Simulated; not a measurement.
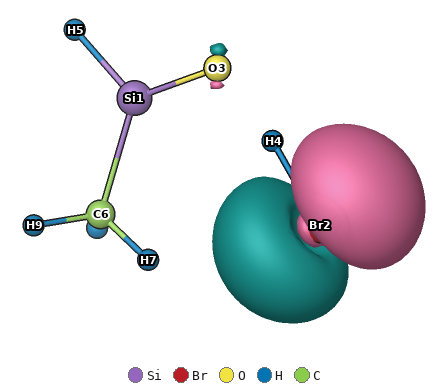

The picture shows: CH4OSi···HBr. The HOMO−1 at ±0.15 Å⁻³ᐟ² (teal and pink are the two phases), seen at a tilt.

The product side of a reaction path; geometry: PBE0-D4/def2-TZVP.

Computed with RKS PBE0-D4/def2-TZVPP.

The calculation's input:

```
crystal:
  periodic: [false, false, false]
  atoms:
    - {symbol: Si, position_ang: [-0.768865, 0.743057, 0.148371]}
    - {symbol: Br, position_ang: [1.660821, -0.506775, -2.528069]}
    - {symbol: O, position_ang: [-0.491684, 1.170497, -1.295919]}
    - {symbol: H, position_ang: [0.555909, 0.400433, -1.987999]}
    - {symbol: H, position_ang: [-1.807646, 1.455217, 0.929465]}
    - {symbol: C, position_ang: [0.088385, -0.611102, 1.039337]}
    - {symbol: H, position_ang: [0.834264, -1.074421, 0.391074]}
    - {symbol: H, position_ang: [-0.640729, -1.360410, 1.363925]}
    - {symbol: H, position_ang: [0.569546, -0.216494, 1.939917]}
basis:
  gaussian: {orbitals: def2-TZVPP}
hamiltonian: {xc: pbe0, dispersion: d4}
output: {orbitals: {seedname: orbitals}}
```

Launched as:

```sh
dft run in.yaml --threads 4 --pin off --events-out ev --progress --plain --max-ram 9574MiB
```

### Describe this orbital and give its energy.

It lies mainly on Br2 (about 95 %); largely a lone pair of Br2. Its energy is −7.33 eV.

Time and hardware: a run of the PBE0-D4/def2-TZVPP calculation behind this (9 atoms in its input) took 2.7 s (wall time) on 4 threads of Arm Neoverse V1. The host was shared, and the program was a development build.
